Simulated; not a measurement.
## AlNH₄F₂: molecular dynamics (part 1 of 5)

System: AlNH₄F₂.
Method: RKS B3LYP/def2-SVP.

It belongs to a series of runs on one base structure; here: dynamics from the highest image of the converged band. Figures and captions count atoms from 1; the log counts them from 0 in places.

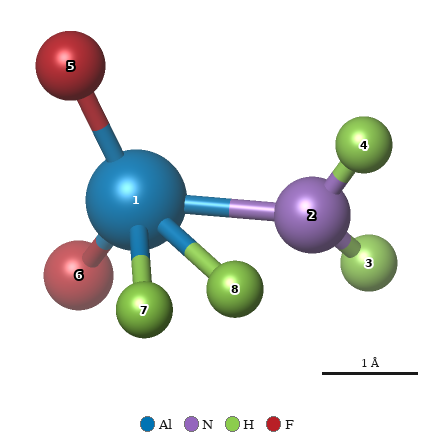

**Figure 1.** The input geometry (ball-and-stick view, seen at a tilt; atoms are numbered from 1 in the order of the input). Sticks mark near contacts. Bond lengths as drawn: Al–F 1.66 Å, Al–H 1.79 to 1.80 Å, Al–N 1.87 Å and H–N 1.02 Å.

**Input file**
```yaml
crystal:
  periodic: [false, false, false]
  atoms:
    - { symbol: Al, position_ang: [-0.030576, 0.265669, 0.164826] }
    - { symbol: "N", position_ang: [-0.028923, 0.061354, 2.027941] }
    - { symbol: H, position_ang: [-0.819908, -0.340757, 2.533063] }
    - { symbol: H, position_ang: [0.832319, -0.127589, 2.543027] }
    - { symbol: F, position_ang: [1.437993, 0.092278, -0.594188] }
    - { symbol: F, position_ang: [-1.432966, -0.199237, -0.597316] }
    - { symbol: H, position_ang: [-0.204801, 1.966488, 0.711111] }
    - { symbol: H, position_ang: [-0.168338, 1.404994, 1.547936] }
basis:
  gaussian: { orbitals: def2-SVP }
hamiltonian:
  xc: b3lyp
md:
  timestep: 0.5
  n_steps: 200
  ensemble: nve
  temperature: 300.0
  initial_velocities: maxwell_boltzmann
  seed: 3446
```

Machine: 1 thread of Arm Neoverse V1, 24 GiB of memory available, shared host.

Command:
```bash
dft run input.yaml --threads 1 --pin off --max-ram 2048MiB --backend cpu --events-out ev --progress --plain --runs-dir out
```

**Output**
```
Engine: dft, aarch64-unknown-linux-gnu
Functional definition: B3LYP
  parameter a0 = 0.2
  parameter ax = 0.72
  parameter ac = 0.81
  exchange = (1 - a0 - ax)*slater_x + ax*b88_x + a0*exact_x
  correlation = (1 - ac)*vwn_rpa_c + ac*lyp_c
818 factors; integrals over basis functions are off by at most 3.2e-4 eV
mean field evaluation 1: about -13573.9150 eV, gradient 7.0e1 eV
mean field evaluation 2: about -13558.3237 eV, gradient 1.1e2 eV
mean field evaluation 4: about -13582.6294 eV, gradient 2.9e0 eV
mean field evaluation 8: about -13582.6623 eV, gradient 1.7e-2 eV
mean field -13582.66227038 eV, -499.1536317775 hartree, gradient 2.7e-5 eV, S^2 0.000000; 0 other end points of the search recorded, 0 dependent functions left out
the calculation of the forces begins
reference -13582.66251266 eV, -499.1536406808 hartree; 21, 21 occupied and 59, 59 virtual orbitals, 818 factors
md step     0: t =     0.00 fs  T =   300.0 K  F+E_penalty+E_count = -13582.66227038 eV  E_kin = 0.232668 eV  conserved = -13582.42960239 eV  (23 SCF iters)
these checks for a lower state are left out or cut short: starts, cluster_reference, orbital_swaps, neighbouring_geometries, increment
818 factors; integrals over basis functions are off by at most 3.2e-4 eV
mean field evaluation 16: about -13582.6421 eV, gradient 2.1e-3 eV
mean field -13582.65808567 eV, -499.1534779921 hartree, gradient 5.6e-6 eV, S^2 0.000000; 0 other end points of the search recorded, 0 dependent functions left out
the calculation of the forces begins
reference -13582.65832766 eV, -499.1534868851 hartree; 21, 21 occupied and 59, 59 virtual orbitals, 818 factors
md step     1: t =     0.50 fs  T =   294.7 K  F+E_penalty+E_count = -13582.65808567 eV  E_kin = 0.228569 eV  conserved = -13582.42951703 eV  (28 SCF iters)
[... from here on the SCF iterations and repeated set-up lines of each step are left out, up to the last step ...]
md step     2: t =     1.00 fs  T =   280.3 K  F+E_penalty+E_count = -13582.64665441 eV  E_kin = 0.217366 eV  conserved = -13582.42928820 eV  (28 SCF iters)
md step     3: t =     1.50 fs  T =   261.1 K  F+E_penalty+E_count = -13582.63151640 eV  E_kin = 0.202510 eV  conserved = -13582.42900655 eV  (28 SCF iters)
md step     4: t =     2.00 fs  T =   242.7 K  F+E_penalty+E_count = -13582.61700312 eV  E_kin = 0.188204 eV  conserved = -13582.42879901 eV  (28 SCF iters)
md step     5: t =     2.50 fs  T =   228.9 K  F+E_penalty+E_count = -13582.60630589 eV  E_kin = 0.177550 eV  conserved = -13582.42875634 eV  (28 SCF iters)
md step     6: t =     3.00 fs  T =   220.8 K  F+E_penalty+E_count = -13582.60010197 eV  E_kin = 0.171226 eV  conserved = -13582.42887634 eV  (28 SCF iters)
md step     7: t =     3.50 fs  T =   216.0 K  F+E_penalty+E_count = -13582.59658201 eV  E_kin = 0.167514 eV  conserved = -13582.42906753 eV  (28 SCF iters)
md step     8: t =     4.00 fs  T =   210.9 K  F+E_penalty+E_count = -13582.59281286 eV  E_kin = 0.163600 eV  conserved = -13582.42921281 eV  (28 SCF iters)
md step     9: t =     4.50 fs  T =   202.8 K  F+E_penalty+E_count = -13582.58651685 eV  E_kin = 0.157280 eV  conserved = -13582.42923670 eV  (28 SCF iters)
md step    10: t =     5.00 fs  T =   191.0 K  F+E_penalty+E_count = -13582.57725802 eV  E_kin = 0.148125 eV  conserved = -13582.42913281 eV  (28 SCF iters)
md step    11: t =     5.50 fs  T =   177.5 K  F+E_penalty+E_count = -13582.56658629 eV  E_kin = 0.137637 eV  conserved = -13582.42894932 eV  (28 SCF iters)
md step    12: t =     6.00 fs  T =   165.8 K  F+E_penalty+E_count = -13582.55732489 eV  E_kin = 0.128569 eV  conserved = -13582.42875605 eV  (28 SCF iters)
md step    13: t =     6.50 fs  T =   159.7 K  F+E_penalty+E_count = -13582.55248765 eV  E_kin = 0.123872 eV  conserved = -13582.42861612 eV  (23 SCF iters)
md step    14: t =     7.00 fs  T =   162.1 K  F+E_penalty+E_count = -13582.55427529 eV  E_kin = 0.125706 eV  conserved = -13582.42856970 eV  (22 SCF iters)
md step    15: t =     7.50 fs  T =   173.8 K  F+E_penalty+E_count = -13582.56342531 eV  E_kin = 0.134798 eV  conserved = -13582.42862751 eV  (23 SCF iters)
md step    16: t =     8.00 fs  T =   193.8 K  F+E_penalty+E_count = -13582.57903514 eV  E_kin = 0.150265 eV  conserved = -13582.42877005 eV  (28 SCF iters)
md step    17: t =     8.50 fs  T =   219.1 K  F+E_penalty+E_count = -13582.59888432 eV  E_kin = 0.169935 eV  conserved = -13582.42894890 eV  (24 SCF iters)
md step    18: t =     9.00 fs  T =   246.4 K  F+E_penalty+E_count = -13582.62021976 eV  E_kin = 0.191126 eV  conserved = -13582.42909412 eV  (27 SCF iters)
md step    19: t =     9.50 fs  T =   273.0 K  F+E_penalty+E_count = -13582.64086700 eV  E_kin = 0.211734 eV  conserved = -13582.42913324 eV  (27 SCF iters)
md step    20: t =    10.00 fs  T =   298.3 K  F+E_penalty+E_count = -13582.66036087 eV  E_kin = 0.231339 eV  conserved = -13582.42902188 eV  (27 SCF iters)
md step    21: t =    10.50 fs  T =   324.7 K  F+E_penalty+E_count = -13582.68060955 eV  E_kin = 0.251831 eV  conserved = -13582.42877825 eV  (27 SCF iters)
md step    22: t =    11.00 fs  T =   357.3 K  F+E_penalty+E_count = -13582.70557811 eV  E_kin = 0.277078 eV  conserved = -13582.42850037 eV  (27 SCF iters)
md step    23: t =    11.50 fs  T =   401.6 K  F+E_penalty+E_count = -13582.73978729 eV  E_kin = 0.311448 eV  conserved = -13582.42833963 eV  (27 SCF iters)
md step    24: t =    12.00 fs  T =   461.1 K  F+E_penalty+E_count = -13582.78605691 eV  E_kin = 0.357618 eV  conserved = -13582.42843882 eV  (27 SCF iters)
md step    25: t =    12.50 fs  T =   534.5 K  F+E_penalty+E_count = -13582.84343684 eV  E_kin = 0.414562 eV  conserved = -13582.42887463 eV  (27 SCF iters)
md step    26: t =    13.00 fs  T =   614.5 K  F+E_penalty+E_count = -13582.90619947 eV  E_kin = 0.476565 eV  conserved = -13582.42963497 eV  (27 SCF iters)
md step    27: t =    13.50 fs  T =   688.1 K  F+E_penalty+E_count = -13582.96427362 eV  E_kin = 0.533675 eV  conserved = -13582.43059883 eV  (27 SCF iters)
md step    28: t =    14.00 fs  T =   740.1 K  F+E_penalty+E_count = -13583.00542553 eV  E_kin = 0.573966 eV  conserved = -13582.43145979 eV  (27 SCF iters)
md step    29: t =    14.50 fs  T =   758.8 K  F+E_penalty+E_count = -13583.02012437 eV  E_kin = 0.588468 eV  conserved = -13582.43165677 eV  (27 SCF iters)
md step    30: t =    15.00 fs  T =   746.5 K  F+E_penalty+E_count = -13583.00957179 eV  E_kin = 0.578951 eV  conserved = -13582.43062033 eV  (27 SCF iters)
md step    31: t =    15.50 fs  T =   727.4 K  F+E_penalty+E_count = -13582.99271556 eV  E_kin = 0.564150 eV  conserved = -13582.42856584 eV  (27 SCF iters)
md step    32: t =    16.00 fs  T =   740.5 K  F+E_penalty+E_count = -13583.00136796 eV  E_kin = 0.574338 eV  conserved = -13582.42703003 eV  (27 SCF iters)
md step    33: t =    16.50 fs  T =   812.6 K  F+E_penalty+E_count = -13583.05782500 eV  E_kin = 0.630184 eV  conserved = -13582.42764078 eV  (27 SCF iters)
md step    34: t =    17.00 fs  T =   931.9 K  F+E_penalty+E_count = -13583.15283520 eV  E_kin = 0.722754 eV  conserved = -13582.43008092 eV  (28 SCF iters)
md step    35: t =    17.50 fs  T =  1054.6 K  F+E_penalty+E_count = -13583.25035809 eV  E_kin = 0.817942 eV  conserved = -13582.43241568 eV  (25 SCF iters)
md step    36: t =    18.00 fs  T =  1136.4 K  F+E_penalty+E_count = -13583.31464989 eV  E_kin = 0.881376 eV  conserved = -13582.43327365 eV  (27 SCF iters)
md step    37: t =    18.50 fs  T =  1157.9 K  F+E_penalty+E_count = -13583.33073770 eV  E_kin = 0.898036 eV  conserved = -13582.43270203 eV  (27 SCF iters)
md step    38: t =    19.00 fs  T =  1126.7 K  F+E_penalty+E_count = -13583.30523866 eV  E_kin = 0.873818 eV  conserved = -13582.43142104 eV  (27 SCF iters)
md step    39: t =    19.50 fs  T =  1065.6 K  F+E_penalty+E_count = -13583.25651667 eV  E_kin = 0.826460 eV  conserved = -13582.43005623 eV  (27 SCF iters)
md step    40: t =    20.00 fs  T =  1000.9 K  F+E_penalty+E_count = -13583.20519090 eV  E_kin = 0.776249 eV  conserved = -13582.42894175 eV  (27 SCF iters)
md step    41: t =    20.50 fs  T =   954.6 K  F+E_penalty+E_count = -13583.16859314 eV  E_kin = 0.740382 eV  conserved = -13582.42821118 eV  (27 SCF iters)
md step    42: t =    21.00 fs  T =   941.8 K  F+E_penalty+E_count = -13583.15829074 eV  E_kin = 0.730387 eV  conserved = -13582.42790364 eV  (27 SCF iters)
md step    43: t =    21.50 fs  T =   968.6 K  F+E_penalty+E_count = -13583.17922421 eV  E_kin = 0.751211 eV  conserved = -13582.42801293 eV  (27 SCF iters)
md step    44: t =    22.00 fs  T =  1033.0 K  F+E_penalty+E_count = -13583.22968553 eV  E_kin = 0.801175 eV  conserved = -13582.42851035 eV  (27 SCF iters)
md step    45: t =    22.50 fs  T =  1124.9 K  F+E_penalty+E_count = -13583.30177038 eV  E_kin = 0.872408 eV  conserved = -13582.42936275 eV  (27 SCF iters)
md step    46: t =    23.00 fs  T =  1226.9 K  F+E_penalty+E_count = -13583.38204882 eV  E_kin = 0.951518 eV  conserved = -13582.43053073 eV  (27 SCF iters)
md step    47: t =    23.50 fs  T =  1316.0 K  F+E_penalty+E_count = -13583.45254499 eV  E_kin = 1.020643 eV  conserved = -13582.43190177 eV  (27 SCF iters)
md step    48: t =    24.00 fs  T =  1366.7 K  F+E_penalty+E_count = -13583.49307476 eV  E_kin = 1.059941 eV  conserved = -13582.43313337 eV  (27 SCF iters)
md step    49: t =    24.50 fs  T =  1358.6 K  F+E_penalty+E_count = -13583.48714572 eV  E_kin = 1.053638 eV  conserved = -13582.43350798 eV  (27 SCF iters)
md step    50: t =    25.00 fs  T =  1290.4 K  F+E_penalty+E_count = -13583.43295513 eV  E_kin = 1.000784 eV  conserved = -13582.43217071 eV  (26 SCF iters)
md step    51: t =    25.50 fs  T =  1193.7 K  F+E_penalty+E_count = -13583.35490735 eV  E_kin = 0.925754 eV  conserved = -13582.42915288 eV  (28 SCF iters)
md step    52: t =    26.00 fs  T =  1127.3 K  F+E_penalty+E_count = -13583.30069543 eV  E_kin = 0.874319 eV  conserved = -13582.42637667 eV  (27 SCF iters)
md step    53: t =    26.50 fs  T =  1142.0 K  F+E_penalty+E_count = -13583.31201753 eV  E_kin = 0.885661 eV  conserved = -13582.42635608 eV  (27 SCF iters)
md step    54: t =    27.00 fs  T =  1237.8 K  F+E_penalty+E_count = -13583.38915342 eV  E_kin = 0.960014 eV  conserved = -13582.42913912 eV  (24 SCF iters)
md step    55: t =    27.50 fs  T =  1364.2 K  F+E_penalty+E_count = -13583.49027877 eV  E_kin = 1.058052 eV  conserved = -13582.43222696 eV  (28 SCF iters)
md step    56: t =    28.00 fs  T =  1460.9 K  F+E_penalty+E_count = -13583.56663748 eV  E_kin = 1.133027 eV  conserved = -13582.43361034 eV  (27 SCF iters)
md step    57: t =    28.50 fs  T =  1495.6 K  F+E_penalty+E_count = -13583.59309247 eV  E_kin = 1.159910 eV  conserved = -13582.43318229 eV  (27 SCF iters)
md step    58: t =    29.00 fs  T =  1470.5 K  F+E_penalty+E_count = -13583.57222288 eV  E_kin = 1.140426 eV  conserved = -13582.43179701 eV  (27 SCF iters)
md step    59: t =    29.50 fs  T =  1408.8 K  F+E_penalty+E_count = -13583.52285028 eV  E_kin = 1.092614 eV  conserved = -13582.43023613 eV  (27 SCF iters)
md step    60: t =    30.00 fs  T =  1339.8 K  F+E_penalty+E_count = -13583.46804129 eV  E_kin = 1.039103 eV  conserved = -13582.42893868 eV  (27 SCF iters)
md step    61: t =    30.50 fs  T =  1288.9 K  F+E_penalty+E_count = -13583.42770691 eV  E_kin = 0.999604 eV  conserved = -13582.42810293 eV  (27 SCF iters)
md step    62: t =    31.00 fs  T =  1272.8 K  F+E_penalty+E_count = -13583.41494935 eV  E_kin = 0.987148 eV  conserved = -13582.42780175 eV  (28 SCF iters)
md step    63: t =    31.50 fs  T =  1297.8 K  F+E_penalty+E_count = -13583.43458845 eV  E_kin = 1.006555 eV  conserved = -13582.42803349 eV  (27 SCF iters)
md step    64: t =    32.00 fs  T =  1359.4 K  F+E_penalty+E_count = -13583.48304397 eV  E_kin = 1.054291 eV  conserved = -13582.42875321 eV  (27 SCF iters)
md step    65: t =    32.50 fs  T =  1443.0 K  F+E_penalty+E_count = -13583.54907047 eV  E_kin = 1.119171 eV  conserved = -13582.42989992 eV  (27 SCF iters)
md step    66: t =    33.00 fs  T =  1526.2 K  F+E_penalty+E_count = -13583.61499898 eV  E_kin = 1.183630 eV  conserved = -13582.43136864 eV  (26 SCF iters)
md step    67: t =    33.50 fs  T =  1581.0 K  F+E_penalty+E_count = -13583.65898765 eV  E_kin = 1.226125 eV  conserved = -13582.43286257 eV  (27 SCF iters)
md step    68: t =    34.00 fs  T =  1581.7 K  F+E_penalty+E_count = -13583.66040221 eV  E_kin = 1.226720 eV  conserved = -13582.43368226 eV  (27 SCF iters)
md step    69: t =    34.50 fs  T =  1519.0 K  F+E_penalty+E_count = -13583.61091115 eV  E_kin = 1.178106 eV  conserved = -13582.43280474 eV  (27 SCF iters)
md step    70: t =    35.00 fs  T =  1416.9 K  F+E_penalty+E_count = -13583.52877326 eV  E_kin = 1.098901 eV  conserved = -13582.42987240 eV  (28 SCF iters)
md step    71: t =    35.50 fs  T =  1334.0 K  F+E_penalty+E_count = -13583.46124207 eV  E_kin = 1.034602 eV  conserved = -13582.42664026 eV  (27 SCF iters)
md step    72: t =    36.00 fs  T =  1328.9 K  F+E_penalty+E_count = -13583.45682159 eV  E_kin = 1.030652 eV  conserved = -13582.42616918 eV  (24 SCF iters)
md step    73: t =    36.50 fs  T =  1409.2 K  F+E_penalty+E_count = -13583.52202220 eV  E_kin = 1.092906 eV  conserved = -13582.42911586 eV  (27 SCF iters)
md step    74: t =    37.00 fs  T =  1521.3 K  F+E_penalty+E_count = -13583.61258358 eV  E_kin = 1.179856 eV  conserved = -13582.43272752 eV  (27 SCF iters)
md step    75: t =    37.50 fs  T =  1595.8 K  F+E_penalty+E_count = -13583.67201090 eV  E_kin = 1.237635 eV  conserved = -13582.43437550 eV  (27 SCF iters)
md step    76: t =    38.00 fs  T =  1595.1 K  F+E_penalty+E_count = -13583.67084368 eV  E_kin = 1.237077 eV  conserved = -13582.43376684 eV  (27 SCF iters)
md step    77: t =    38.50 fs  T =  1524.0 K  F+E_penalty+E_count = -13583.61391450 eV  E_kin = 1.181951 eV  conserved = -13582.43196371 eV  (27 SCF iters)
md step    78: t =    39.00 fs  T =  1413.3 K  F+E_penalty+E_count = -13583.52613422 eV  E_kin = 1.096113 eV  conserved = -13582.43002108 eV  (27 SCF iters)
md step    79: t =    39.50 fs  T =  1299.5 K  F+E_penalty+E_count = -13583.43638780 eV  E_kin = 1.007842 eV  conserved = -13582.42854533 eV  (28 SCF iters)
md step    80: t =    40.00 fs  T =  1211.6 K  F+E_penalty+E_count = -13583.36745456 eV  E_kin = 0.939699 eV  conserved = -13582.42775535 eV  (27 SCF iters)
md step    81: t =    40.50 fs  T =  1166.0 K  F+E_penalty+E_count = -13583.33189713 eV  E_kin = 0.904273 eV  conserved = -13582.42762383 eV  (27 SCF iters)
md step    82: t =    41.00 fs  T =  1165.6 K  F+E_penalty+E_count = -13583.33199256 eV  E_kin = 0.903983 eV  conserved = -13582.42800978 eV  (28 SCF iters)
md step    83: t =    41.50 fs  T =  1202.9 K  F+E_penalty+E_count = -13583.36166857 eV  E_kin = 0.932887 eV  conserved = -13582.42878115 eV  (27 SCF iters)
md step    84: t =    42.00 fs  T =  1262.0 K  F+E_penalty+E_count = -13583.40860841 eV  E_kin = 0.978740 eV  conserved = -13582.42986866 eV  (27 SCF iters)
md step    85: t =    42.50 fs  T =  1321.0 K  F+E_penalty+E_count = -13583.45573004 eV  E_kin = 1.024540 eV  conserved = -13582.43118976 eV  (27 SCF iters)
md step    86: t =    43.00 fs  T =  1354.8 K  F+E_penalty+E_count = -13583.48316688 eV  E_kin = 1.050727 eV  conserved = -13582.43243985 eV  (28 SCF iters)
md step    87: t =    43.50 fs  T =  1342.0 K  F+E_penalty+E_count = -13583.47369529 eV  E_kin = 1.040803 eV  conserved = -13582.43289197 eV  (27 SCF iters)
md step    88: t =    44.00 fs  T =  1279.4 K  F+E_penalty+E_count = -13583.42389403 eV  E_kin = 0.992257 eV  conserved = -13582.43163707 eV  (28 SCF iters)
md step    89: t =    44.50 fs  T =  1196.1 K  F+E_penalty+E_count = -13583.35635738 eV  E_kin = 0.927651 eV  conserved = -13582.42870665 eV  (27 SCF iters)
md step    90: t =    45.00 fs  T =  1148.2 K  F+E_penalty+E_count = -13583.31665890 eV  E_kin = 0.890506 eV  conserved = -13582.42615306 eV  (24 SCF iters)
md step    91: t =    45.50 fs  T =  1180.9 K  F+E_penalty+E_count = -13583.34243214 eV  E_kin = 0.915886 eV  conserved = -13582.42654644 eV  (27 SCF iters)
md step    92: t =    46.00 fs  T =  1286.7 K  F+E_penalty+E_count = -13583.42762219 eV  E_kin = 0.997935 eV  conserved = -13582.42968672 eV  (27 SCF iters)
md step    93: t =    46.50 fs  T =  1408.8 K  F+E_penalty+E_count = -13583.52540097 eV  E_kin = 1.092610 eV  conserved = -13582.43279130 eV  (27 SCF iters)
md step    94: t =    47.00 fs  T =  1487.2 K  F+E_penalty+E_count = -13583.58725480 eV  E_kin = 1.153393 eV  conserved = -13582.43386187 eV  (28 SCF iters)
md step    95: t =    47.50 fs  T =  1496.2 K  F+E_penalty+E_count = -13583.59336638 eV  E_kin = 1.160357 eV  conserved = -13582.43300970 eV  (28 SCF iters)
md step    96: t =    48.00 fs  T =  1446.8 K  F+E_penalty+E_count = -13583.55340246 eV  E_kin = 1.122080 eV  conserved = -13582.43132281 eV  (28 SCF iters)
md step    97: t =    48.50 fs  T =  1368.8 K  F+E_penalty+E_count = -13583.49134631 eV  E_kin = 1.061599 eV  conserved = -13582.42974773 eV  (27 SCF iters)
md step    98: t =    49.00 fs  T =  1292.2 K  F+E_penalty+E_count = -13583.43092221 eV  E_kin = 1.002166 eV  conserved = -13582.42875600 eV  (28 SCF iters)
md step    99: t =    49.50 fs  T =  1236.9 K  F+E_penalty+E_count = -13583.38771473 eV  E_kin = 0.959306 eV  conserved = -13582.42840915 eV  (27 SCF iters)
md step   100: t =    50.00 fs  T =  1210.8 K  F+E_penalty+E_count = -13583.36760194 eV  E_kin = 0.939067 eV  conserved = -13582.42853539 eV  (27 SCF iters)
md step   101: t =    50.50 fs  T =  1212.1 K  F+E_penalty+E_count = -13583.36895037 eV  E_kin = 0.940021 eV  conserved = -13582.42892952 eV  (26 SCF iters)
md step   102: t =    51.00 fs  T =  1232.8 K  F+E_penalty+E_count = -13583.38559972 eV  E_kin = 0.956111 eV  conserved = -13582.42948882 eV  (26 SCF iters)
md step   103: t =    51.50 fs  T =  1261.5 K  F+E_penalty+E_count = -13583.40857681 eV  E_kin = 0.978354 eV  conserved = -13582.43022285 eV  (27 SCF iters)
md step   104: t =    52.00 fs  T =  1283.2 K  F+E_penalty+E_count = -13583.42634894 eV  E_kin = 0.995212 eV  conserved = -13582.43113673 eV  (27 SCF iters)
md step   105: t =    52.50 fs  T =  1280.8 K  F+E_penalty+E_count = -13583.42534637 eV  E_kin = 0.993316 eV  conserved = -13582.43203063 eV  (27 SCF iters)
md step   106: t =    53.00 fs  T =  1239.4 K  F+E_penalty+E_count = -13583.39358246 eV  E_kin = 0.961229 eV  conserved = -13582.43235365 eV  (27 SCF iters)
md step   107: t =    53.50 fs  T =  1157.5 K  F+E_penalty+E_count = -13583.32909601 eV  E_kin = 0.897696 eV  conserved = -13582.43140043 eV  (27 SCF iters)
md step   108: t =    54.00 fs  T =  1057.8 K  F+E_penalty+E_count = -13583.24952016 eV  E_kin = 0.820386 eV  conserved = -13582.42913392 eV  (26 SCF iters)
md step   109: t =    54.50 fs  T =   984.8 K  F+E_penalty+E_count = -13583.19074705 eV  E_kin = 0.763741 eV  conserved = -13582.42700596 eV  (27 SCF iters)
md step   110: t =    55.00 fs  T =   977.0 K  F+E_penalty+E_count = -13583.18476650 eV  E_kin = 0.757758 eV  conserved = -13582.42700825 eV  (27 SCF iters)
md step   111: t =    55.50 fs  T =  1034.2 K  F+E_penalty+E_count = -13583.23140517 eV  E_kin = 0.802096 eV  conserved = -13582.42930937 eV  (27 SCF iters)
md step   112: t =    56.00 fs  T =  1114.4 K  F+E_penalty+E_count = -13583.29616944 eV  E_kin = 0.864248 eV  conserved = -13582.43192098 eV  (27 SCF iters)
```

The B3LYP/def2-SVP dynamics run behind this (8 atoms in its input) took 8.7 min of wall time on one thread of Arm Neoverse V1. The machine was shared, and the program was a development build.
